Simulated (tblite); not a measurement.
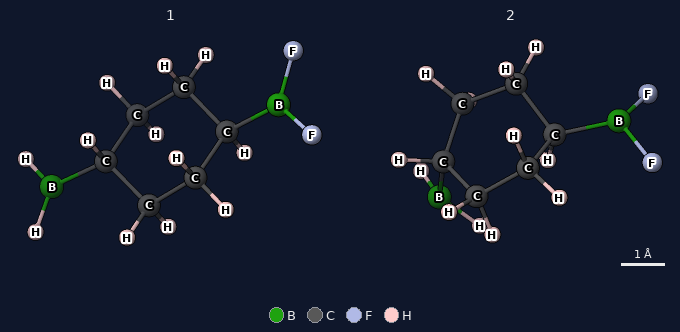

Two geometries of C6H12B2F2, drawn at one scale. One is the start of a relaxation, the other its converged end. Style: ball-and-stick. Shown at a tilt.

These are results of tblite, GFN2-xTB geometry optimisation, gas phase, not measurements. 

Which geometry has the lower energy?

Answer. Structure 1 is the relaxed one. The energy falls by 55.0 kcal/mol in 172 geometry steps. The atom that moves furthest after the best rigid fit is an H atom (2.70 Å). By element the largest moves are H 2.70 Å, F 2.00 Å, B 1.30 Å, C 0.70 Å. Some distances before and after: B–F 1.462 → 1.319 Å, C–C 1.469 → 1.535 Å, B–C 1.616 → 1.572 Å, C–C 1.483 → 1.526 Å. Among the angles between lasting bonds that change: C–C–C 119.6° → 109.3°, B–C–C 107.3° → 115.4°, B–C–C 107.6° → 115.3°. The run took 2.4 s on 1 thread of Arm Neoverse N1, with other jobs on the host.
